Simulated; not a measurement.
# Where Br sits on Cr(100)

Br atoms on one face of a Cr(100) slab of five planes, one for every four atoms of the outermost plane. The atoms were relaxed with RPBE. Deeper planes are drawn paler.

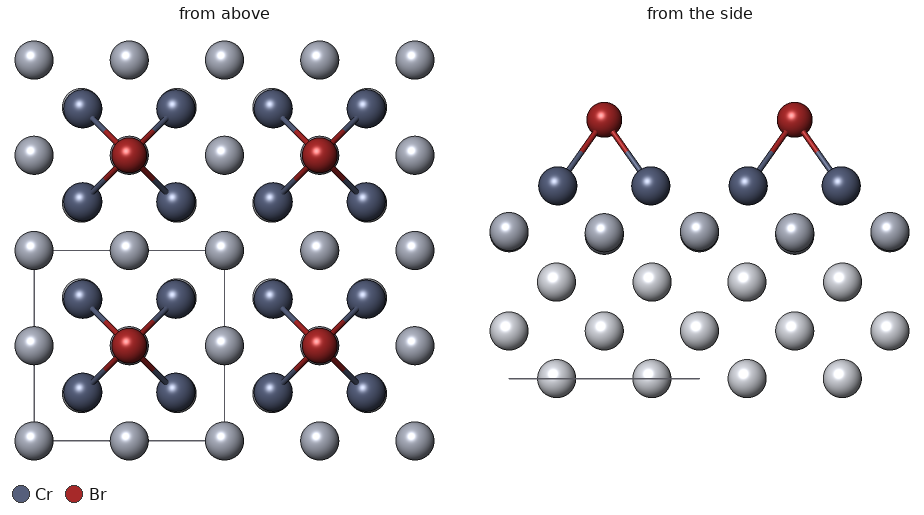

Each Br sits in a hollow between four atoms, 2.00 Å above the outermost plane of Cr, with Br–Cr distances of 2.82 Å. Whether another site would be lower in energy isn't told by this run.

Run time: 8.9 min on 4 threads of Arm Neoverse V1, shared host (relaxation of atoms and DOS, RPBE, spin-polarised, Cr20Br, 21 atoms, k-mesh 5×5×1, cutoff 420 eV).
